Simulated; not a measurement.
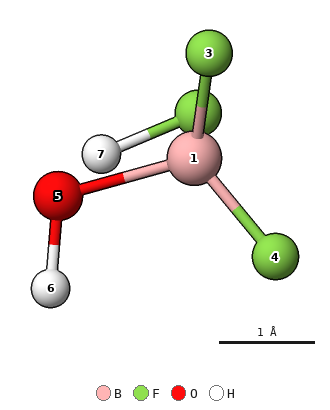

The structure as given in the input (ball-and-stick view, seen at a tilt; atoms are numbered from 1 in the order of the input). Bond lengths as drawn: B–F 1.34 to 1.35 Å, B–O 1.51 Å, F–H 1.13 Å and H–O 0.98 Å.

## BH$_{2}$OF$_{3}$: molecular dynamics (part 1 of 3)

The run: molecular dynamics of BH$_{2}$OF$_{3}$. Method and program: RKS revPBE-D4/def2-SVP.

It belongs to a series of runs on one base structure; here: dynamics from the highest image of the converged band. Figures and captions count atoms from 1; the log counts them from 0 in places.

Input:
```yaml
crystal:
  periodic: [false, false, false]
  atoms:
    - { symbol: B, position_ang: [0.053693, -0.279716, -0.064867] }
    - { symbol: F, position_ang: [-0.028227, 0.080235, 1.58485] }
    - { symbol: F, position_ang: [1.184824, 0.262772, -0.538904] }
    - { symbol: F, position_ang: [-1.130038, 0.050857, -0.625974] }
    - { symbol: O, position_ang: [0.168536, -1.724722, 0.362189] }
    - { symbol: H, position_ang: [-0.655051, -2.201986, 0.142346] }
    - { symbol: H, position_ang: [0.048063, -1.04104, 1.454962] }
basis:
  gaussian: { orbitals: def2-SVP }
hamiltonian:
  xc: revpbe
  dispersion: d4
md:
  timestep: 0.5
  n_steps: 200
  ensemble: nve
  temperature: 300.0
  initial_velocities: maxwell_boltzmann
  seed: 6724
```

Run on 1 thread of Intel Xeon @ 2.50GHz (Skylake/Cascade Lake), 32 GiB of memory available, shared host.

Run as:
```bash
dft run input.yaml --threads 1 --pin off --max-ram 2048MiB --backend cpu --events-out ev --progress --plain --runs-dir out
```

The program's output:
```
Engine: dft, x86_64-unknown-linux-gnu
Functional definition: revPBE
  parameter kappa = 1.245
  parameter beta = 0.06672455060314922
  exchange = pbe_x(kappa = kappa, mu = beta*pi^2/3)
  correlation = pbe_c(beta = beta)
857 factors; their error is unknown
mean field evaluation 1: about -10893.5340 eV, gradient 5.8e1 eV
mean field evaluation 2: about -10883.6320 eV, gradient 9.6e1 eV
mean field evaluation 4: about -10898.6420 eV, gradient 3.9e0 eV
mean field evaluation 8: about -10898.6668 eV, gradient 1.0e-1 eV
mean field -10898.62582872 eV, -400.5171118515 hartree, gradient 6.9e-5 eV, S^2 0.000000; 0 other end points of the search recorded, 0 dependent functions left out
the calculation of the forces begins
reference -10898.62586146 eV, -400.5171130546 hartree; 21, 21 occupied and 59, 59 virtual orbitals, 857 factors
md step     0: t =     0.00 fs  T =   300.0 K  F+E_penalty+E_count = -10898.96057706 eV  E_kin = 0.193890 eV  conserved = -10898.76668706 eV  (23 SCF iters)
these checks for a lower state are left out or cut short: starts, cluster_reference, orbital_swaps, neighbouring_geometries, increment
857 factors; their error is unknown
mean field evaluation 16: about -10898.6575 eV, gradient 1.1e0 eV
mean field -10898.62170072 eV, -400.5169601502 hartree, gradient 1.6e-5 eV, S^2 0.000000; 0 other end points of the search recorded, 0 dependent functions left out
the calculation of the forces begins
reference -10898.62173345 eV, -400.5169613533 hartree; 21, 21 occupied and 59, 59 virtual orbitals, 857 factors
md step     1: t =     0.50 fs  T =   294.0 K  F+E_penalty+E_count = -10898.95661111 eV  E_kin = 0.189990 eV  conserved = -10898.76662107 eV  (27 SCF iters, 3 dispersion substeps)
[... from here on the SCF iterations and repeated set-up lines of each step are left out, up to the last step ...]
md step     2: t =     1.00 fs  T =   277.6 K  F+E_penalty+E_count = -10898.94582855 eV  E_kin = 0.179430 eV  conserved = -10898.76639813 eV  (27 SCF iters, 3 dispersion substeps)
md step     3: t =     1.50 fs  T =   256.3 K  F+E_penalty+E_count = -10898.93174020 eV  E_kin = 0.165624 eV  conserved = -10898.76611589 eV  (27 SCF iters, 3 dispersion substeps)
md step     4: t =     2.00 fs  T =   236.4 K  F+E_penalty+E_count = -10898.91871592 eV  E_kin = 0.152797 eV  conserved = -10898.76591911 eV  (28 SCF iters, 3 dispersion substeps)
md step     5: t =     2.50 fs  T =   222.6 K  F+E_penalty+E_count = -10898.90979028 eV  E_kin = 0.143887 eV  conserved = -10898.76590370 eV  (27 SCF iters, 3 dispersion substeps)
md step     6: t =     3.00 fs  T =   215.4 K  F+E_penalty+E_count = -10898.90523659 eV  E_kin = 0.139194 eV  conserved = -10898.76604272 eV  (28 SCF iters, 3 dispersion substeps)
md step     7: t =     3.50 fs  T =   211.6 K  F+E_penalty+E_count = -10898.90295610 eV  E_kin = 0.136742 eV  conserved = -10898.76621419 eV  (28 SCF iters, 3 dispersion substeps)
md step     8: t =     4.00 fs  T =   207.3 K  F+E_penalty+E_count = -10898.90029075 eV  E_kin = 0.133992 eV  conserved = -10898.76629850 eV  (28 SCF iters, 3 dispersion substeps)
md step     9: t =     4.50 fs  T =   200.5 K  F+E_penalty+E_count = -10898.89585348 eV  E_kin = 0.129603 eV  conserved = -10898.76625078 eV  (28 SCF iters, 3 dispersion substeps)
md step    10: t =     5.00 fs  T =   192.1 K  F+E_penalty+E_count = -10898.89027036 eV  E_kin = 0.124166 eV  conserved = -10898.76610453 eV  (28 SCF iters, 3 dispersion substeps)
md step    11: t =     5.50 fs  T =   185.4 K  F+E_penalty+E_count = -10898.88572548 eV  E_kin = 0.119794 eV  conserved = -10898.76593182 eV  (28 SCF iters, 3 dispersion substeps)
md step    12: t =     6.00 fs  T =   184.2 K  F+E_penalty+E_count = -10898.88487616 eV  E_kin = 0.119074 eV  conserved = -10898.76580202 eV  (28 SCF iters, 3 dispersion substeps)
md step    13: t =     6.50 fs  T =   191.9 K  F+E_penalty+E_count = -10898.88976002 eV  E_kin = 0.124000 eV  conserved = -10898.76576037 eV  (28 SCF iters, 3 dispersion substeps)
md step    14: t =     7.00 fs  T =   209.2 K  F+E_penalty+E_count = -10898.90105270 eV  E_kin = 0.135229 eV  conserved = -10898.76582374 eV  (28 SCF iters, 3 dispersion substeps)
md step    15: t =     7.50 fs  T =   234.9 K  F+E_penalty+E_count = -10898.91778978 eV  E_kin = 0.151809 eV  conserved = -10898.76598029 eV  (28 SCF iters, 3 dispersion substeps)
md step    16: t =     8.00 fs  T =   265.2 K  F+E_penalty+E_count = -10898.93756670 eV  E_kin = 0.171377 eV  conserved = -10898.76619012 eV  (25 SCF iters, 3 dispersion substeps)
md step    17: t =     8.50 fs  T =   295.2 K  F+E_penalty+E_count = -10898.95720112 eV  E_kin = 0.190813 eV  conserved = -10898.76638783 eV  (27 SCF iters, 3 dispersion substeps)
md step    18: t =     9.00 fs  T =   320.7 K  F+E_penalty+E_count = -10898.97378966 eV  E_kin = 0.207293 eV  conserved = -10898.76649640 eV  (27 SCF iters, 3 dispersion substeps)
md step    19: t =     9.50 fs  T =   339.6 K  F+E_penalty+E_count = -10898.98591439 eV  E_kin = 0.219455 eV  conserved = -10898.76645922 eV  (27 SCF iters, 3 dispersion substeps)
md step    20: t =    10.00 fs  T =   353.1 K  F+E_penalty+E_count = -10898.99448307 eV  E_kin = 0.228199 eV  conserved = -10898.76628427 eV  (27 SCF iters, 3 dispersion substeps)
md step    21: t =    10.50 fs  T =   365.9 K  F+E_penalty+E_count = -10899.00255123 eV  E_kin = 0.236486 eV  conserved = -10898.76606521 eV  (28 SCF iters, 3 dispersion substeps)
md step    22: t =    11.00 fs  T =   383.6 K  F+E_penalty+E_count = -10899.01386765 eV  E_kin = 0.247931 eV  conserved = -10898.76593709 eV  (27 SCF iters, 3 dispersion substeps)
md step    23: t =    11.50 fs  T =   409.8 K  F+E_penalty+E_count = -10899.03084763 eV  E_kin = 0.264873 eV  conserved = -10898.76597443 eV  (27 SCF iters, 3 dispersion substeps)
md step    24: t =    12.00 fs  T =   444.5 K  F+E_penalty+E_count = -10899.05343672 eV  E_kin = 0.287308 eV  conserved = -10898.76612847 eV  (27 SCF iters, 3 dispersion substeps)
md step    25: t =    12.50 fs  T =   485.1 K  F+E_penalty+E_count = -10899.07978600 eV  E_kin = 0.313517 eV  conserved = -10898.76626878 eV  (27 SCF iters, 3 dispersion substeps)
md step    26: t =    13.00 fs  T =   528.9 K  F+E_penalty+E_count = -10899.10810388 eV  E_kin = 0.341800 eV  conserved = -10898.76630341 eV  (27 SCF iters, 3 dispersion substeps)
md step    27: t =    13.50 fs  T =   575.2 K  F+E_penalty+E_count = -10899.13798788 eV  E_kin = 0.371732 eV  conserved = -10898.76625565 eV  (26 SCF iters, 3 dispersion substeps)
md step    28: t =    14.00 fs  T =   624.9 K  F+E_penalty+E_count = -10899.17013060 eV  E_kin = 0.403899 eV  conserved = -10898.76623188 eV  (27 SCF iters, 3 dispersion substeps)
md step    29: t =    14.50 fs  T =   678.5 K  F+E_penalty+E_count = -10899.20483425 eV  E_kin = 0.438514 eV  conserved = -10898.76632016 eV  (27 SCF iters, 3 dispersion substeps)
md step    30: t =    15.00 fs  T =   733.8 K  F+E_penalty+E_count = -10899.24076701 eV  E_kin = 0.474251 eV  conserved = -10898.76651651 eV  (27 SCF iters, 3 dispersion substeps)
md step    31: t =    15.50 fs  T =   786.5 K  F+E_penalty+E_count = -10899.27502856 eV  E_kin = 0.508293 eV  conserved = -10898.76673532 eV  (27 SCF iters, 3 dispersion substeps)
md step    32: t =    16.00 fs  T =   831.7 K  F+E_penalty+E_count = -10899.30438716 eV  E_kin = 0.537505 eV  conserved = -10898.76688175 eV  (26 SCF iters, 3 dispersion substeps)
md step    33: t =    16.50 fs  T =   866.1 K  F+E_penalty+E_count = -10899.32668869 eV  E_kin = 0.559780 eV  conserved = -10898.76690849 eV  (26 SCF iters, 3 dispersion substeps)
md step    34: t =    17.00 fs  T =   889.3 K  F+E_penalty+E_count = -10899.34160019 eV  E_kin = 0.574778 eV  conserved = -10898.76682206 eV  (26 SCF iters, 3 dispersion substeps)
md step    35: t =    17.50 fs  T =   903.5 K  F+E_penalty+E_count = -10899.35057185 eV  E_kin = 0.583919 eV  conserved = -10898.76665320 eV  (25 SCF iters, 3 dispersion substeps)
md step    36: t =    18.00 fs  T =   912.9 K  F+E_penalty+E_count = -10899.35641562 eV  E_kin = 0.589986 eV  conserved = -10898.76642971 eV  (26 SCF iters, 3 dispersion substeps)
md step    37: t =    18.50 fs  T =   923.2 K  F+E_penalty+E_count = -10899.36286612 eV  E_kin = 0.596688 eV  conserved = -10898.76617782 eV  (26 SCF iters, 3 dispersion substeps)
md step    38: t =    19.00 fs  T =   941.0 K  F+E_penalty+E_count = -10899.37409950 eV  E_kin = 0.608150 eV  conserved = -10898.76594963 eV  (26 SCF iters, 3 dispersion substeps)
md step    39: t =    19.50 fs  T =   971.7 K  F+E_penalty+E_count = -10899.39384607 eV  E_kin = 0.628006 eV  conserved = -10898.76584002 eV  (26 SCF iters, 3 dispersion substeps)
md step    40: t =    20.00 fs  T =  1018.0 K  F+E_penalty+E_count = -10899.42387627 eV  E_kin = 0.657915 eV  conserved = -10898.76596098 eV  (26 SCF iters, 3 dispersion substeps)
md step    41: t =    20.50 fs  T =  1076.8 K  F+E_penalty+E_count = -10899.46232687 eV  E_kin = 0.695968 eV  conserved = -10898.76635888 eV  (27 SCF iters, 3 dispersion substeps)
md step    42: t =    21.00 fs  T =  1139.1 K  F+E_penalty+E_count = -10899.50311067 eV  E_kin = 0.736181 eV  conserved = -10898.76692991 eV  (26 SCF iters, 3 dispersion substeps)
md step    43: t =    21.50 fs  T =  1191.7 K  F+E_penalty+E_count = -10899.53759971 eV  E_kin = 0.770180 eV  conserved = -10898.76742005 eV  (26 SCF iters, 3 dispersion substeps)
md step    44: t =    22.00 fs  T =  1223.8 K  F+E_penalty+E_count = -10899.55849864 eV  E_kin = 0.790952 eV  conserved = -10898.76754710 eV  (26 SCF iters, 3 dispersion substeps)
md step    45: t =    22.50 fs  T =  1232.9 K  F+E_penalty+E_count = -10899.56401626 eV  E_kin = 0.796816 eV  conserved = -10898.76720004 eV  (26 SCF iters, 3 dispersion substeps)
md step    46: t =    23.00 fs  T =  1226.7 K  F+E_penalty+E_count = -10899.55938188 eV  E_kin = 0.792799 eV  conserved = -10898.76658305 eV  (26 SCF iters, 3 dispersion substeps)
md step    47: t =    23.50 fs  T =  1218.7 K  F+E_penalty+E_count = -10899.55375365 eV  E_kin = 0.787633 eV  conserved = -10898.76612080 eV  (26 SCF iters, 3 dispersion substeps)
md step    48: t =    24.00 fs  T =  1219.1 K  F+E_penalty+E_count = -10899.55403493 eV  E_kin = 0.787913 eV  conserved = -10898.76612202 eV  (26 SCF iters, 3 dispersion substeps)
md step    49: t =    24.50 fs  T =  1228.4 K  F+E_penalty+E_count = -10899.56041616 eV  E_kin = 0.793900 eV  conserved = -10898.76651594 eV  (26 SCF iters, 3 dispersion substeps)
md step    50: t =    25.00 fs  T =  1238.3 K  F+E_penalty+E_count = -10899.56729857 eV  E_kin = 0.800333 eV  conserved = -10898.76696600 eV  (26 SCF iters, 3 dispersion substeps)
md step    51: t =    25.50 fs  T =  1239.2 K  F+E_penalty+E_count = -10899.56809239 eV  E_kin = 0.800901 eV  conserved = -10898.76719096 eV  (26 SCF iters, 3 dispersion substeps)
md step    52: t =    26.00 fs  T =  1225.9 K  F+E_penalty+E_count = -10899.55941709 eV  E_kin = 0.792289 eV  conserved = -10898.76712825 eV  (26 SCF iters, 3 dispersion substeps)
md step    53: t =    26.50 fs  T =  1199.7 K  F+E_penalty+E_count = -10899.54223779 eV  E_kin = 0.775375 eV  conserved = -10898.76686265 eV  (26 SCF iters, 3 dispersion substeps)
md step    54: t =    27.00 fs  T =  1167.0 K  F+E_penalty+E_count = -10899.52074516 eV  E_kin = 0.754247 eV  conserved = -10898.76649864 eV  (26 SCF iters, 3 dispersion substeps)
md step    55: t =    27.50 fs  T =  1136.7 K  F+E_penalty+E_count = -10899.50076457 eV  E_kin = 0.734654 eV  conserved = -10898.76611020 eV  (25 SCF iters, 3 dispersion substeps)
md step    56: t =    28.00 fs  T =  1118.2 K  F+E_penalty+E_count = -10899.48847831 eV  E_kin = 0.722704 eV  conserved = -10898.76577405 eV  (26 SCF iters, 3 dispersion substeps)
md step    57: t =    28.50 fs  T =  1119.4 K  F+E_penalty+E_count = -10899.48906861 eV  E_kin = 0.723455 eV  conserved = -10898.76561401 eV  (26 SCF iters, 3 dispersion substeps)
md step    58: t =    29.00 fs  T =  1143.4 K  F+E_penalty+E_count = -10899.50474527 eV  E_kin = 0.738972 eV  conserved = -10898.76577319 eV  (25 SCF iters, 3 dispersion substeps)
md step    59: t =    29.50 fs  T =  1185.8 K  F+E_penalty+E_count = -10899.53265796 eV  E_kin = 0.766363 eV  conserved = -10898.76629462 eV  (26 SCF iters, 3 dispersion substeps)
md step    60: t =    30.00 fs  T =  1233.9 K  F+E_penalty+E_count = -10899.56444817 eV  E_kin = 0.797446 eV  conserved = -10898.76700231 eV  (26 SCF iters, 3 dispersion substeps)
md step    61: t =    30.50 fs  T =  1271.2 K  F+E_penalty+E_count = -10899.58911344 eV  E_kin = 0.821600 eV  conserved = -10898.76751333 eV  (26 SCF iters, 3 dispersion substeps)
md step    62: t =    31.00 fs  T =  1286.4 K  F+E_penalty+E_count = -10899.59884048 eV  E_kin = 0.831393 eV  conserved = -10898.76744744 eV  (26 SCF iters, 3 dispersion substeps)
md step    63: t =    31.50 fs  T =  1280.9 K  F+E_penalty+E_count = -10899.59457450 eV  E_kin = 0.827824 eV  conserved = -10898.76675083 eV  (25 SCF iters, 3 dispersion substeps)
md step    64: t =    32.00 fs  T =  1269.8 K  F+E_penalty+E_count = -10899.58655450 eV  E_kin = 0.820671 eV  conserved = -10898.76588380 eV  (26 SCF iters, 3 dispersion substeps)
md step    65: t =    32.50 fs  T =  1271.7 K  F+E_penalty+E_count = -10899.58742149 eV  E_kin = 0.821887 eV  conserved = -10898.76553441 eV  (26 SCF iters, 3 dispersion substeps)
md step    66: t =    33.00 fs  T =  1294.0 K  F+E_penalty+E_count = -10899.60227503 eV  E_kin = 0.836291 eV  conserved = -10898.76598395 eV  (25 SCF iters, 3 dispersion substeps)
md step    67: t =    33.50 fs  T =  1327.2 K  F+E_penalty+E_count = -10899.62459556 eV  E_kin = 0.857750 eV  conserved = -10898.76684520 eV  (25 SCF iters, 3 dispersion substeps)
md step    68: t =    34.00 fs  T =  1352.5 K  F+E_penalty+E_count = -10899.64163898 eV  E_kin = 0.874132 eV  conserved = -10898.76750690 eV  (25 SCF iters, 3 dispersion substeps)
md step    69: t =    34.50 fs  T =  1354.9 K  F+E_penalty+E_count = -10899.64331284 eV  E_kin = 0.875653 eV  conserved = -10898.76765935 eV  (23 SCF iters, 3 dispersion substeps)
md step    70: t =    35.00 fs  T =  1330.1 K  F+E_penalty+E_count = -10899.62704333 eV  E_kin = 0.859675 eV  conserved = -10898.76736863 eV  (23 SCF iters, 3 dispersion substeps)
md step    71: t =    35.50 fs  T =  1284.7 K  F+E_penalty+E_count = -10899.59715111 eV  E_kin = 0.830296 eV  conserved = -10898.76685496 eV  (23 SCF iters, 3 dispersion substeps)
md step    72: t =    36.00 fs  T =  1230.6 K  F+E_penalty+E_count = -10899.56164732 eV  E_kin = 0.795331 eV  conserved = -10898.76631656 eV  (23 SCF iters, 3 dispersion substeps)
md step    73: t =    36.50 fs  T =  1180.9 K  F+E_penalty+E_count = -10899.52909214 eV  E_kin = 0.763201 eV  conserved = -10898.76589135 eV  (23 SCF iters, 3 dispersion substeps)
md step    74: t =    37.00 fs  T =  1145.9 K  F+E_penalty+E_count = -10899.50627522 eV  E_kin = 0.740593 eV  conserved = -10898.76568195 eV  (23 SCF iters, 3 dispersion substeps)
md step    75: t =    37.50 fs  T =  1130.7 K  F+E_penalty+E_count = -10899.49650244 eV  E_kin = 0.730742 eV  conserved = -10898.76576086 eV  (23 SCF iters, 3 dispersion substeps)
md step    76: t =    38.00 fs  T =  1133.1 K  F+E_penalty+E_count = -10899.49847104 eV  E_kin = 0.732335 eV  conserved = -10898.76613575 eV  (25 SCF iters, 3 dispersion substeps)
md step    77: t =    38.50 fs  T =  1144.3 K  F+E_penalty+E_count = -10899.50626242 eV  E_kin = 0.739560 eV  conserved = -10898.76670212 eV  (23 SCF iters, 3 dispersion substeps)
md step    78: t =    39.00 fs  T =  1151.0 K  F+E_penalty+E_count = -10899.51112235 eV  E_kin = 0.743893 eV  conserved = -10898.76722940 eV  (23 SCF iters, 3 dispersion substeps)
md step    79: t =    39.50 fs  T =  1141.5 K  F+E_penalty+E_count = -10899.50515952 eV  E_kin = 0.737745 eV  conserved = -10898.76741460 eV  (23 SCF iters, 3 dispersion substeps)
md step    80: t =    40.00 fs  T =  1112.4 K  F+E_penalty+E_count = -10899.48600072 eV  E_kin = 0.718967 eV  conserved = -10898.76703383 eV  (23 SCF iters, 3 dispersion substeps)
md step    81: t =    40.50 fs  T =  1073.5 K  F+E_penalty+E_count = -10899.45997501 eV  E_kin = 0.693806 eV  conserved = -10898.76616930 eV  (24 SCF iters, 3 dispersion substeps)
md step    82: t =    41.00 fs  T =  1044.7 K  F+E_penalty+E_count = -10899.44051554 eV  E_kin = 0.675201 eV  conserved = -10898.76531488 eV  (23 SCF iters, 3 dispersion substeps)
md step    83: t =    41.50 fs  T =  1045.2 K  F+E_penalty+E_count = -10899.44058799 eV  E_kin = 0.675504 eV  conserved = -10898.76508428 eV  (23 SCF iters, 3 dispersion substeps)
md step    84: t =    42.00 fs  T =  1080.0 K  F+E_penalty+E_count = -10899.46366620 eV  E_kin = 0.698008 eV  conserved = -10898.76565838 eV  (23 SCF iters, 3 dispersion substeps)
md step    85: t =    42.50 fs  T =  1136.4 K  F+E_penalty+E_count = -10899.50106867 eV  E_kin = 0.734453 eV  conserved = -10898.76661613 eV  (23 SCF iters, 3 dispersion substeps)
md step    86: t =    43.00 fs  T =  1192.4 K  F+E_penalty+E_count = -10899.53801570 eV  E_kin = 0.770647 eV  conserved = -10898.76736913 eV  (23 SCF iters, 3 dispersion substeps)
md step    87: t =    43.50 fs  T =  1229.7 K  F+E_penalty+E_count = -10899.56240654 eV  E_kin = 0.794781 eV  conserved = -10898.76762576 eV  (23 SCF iters, 3 dispersion substeps)
```

Timing: the revPBE-D4/def2-SVP dynamics run behind this (7 atoms in its input) took 5.5 min (wall time) on one thread of Intel Xeon Platinum 8259CL (Skylake/Cascade Lake). The machine was shared, so the time is rough. The program was a development build.
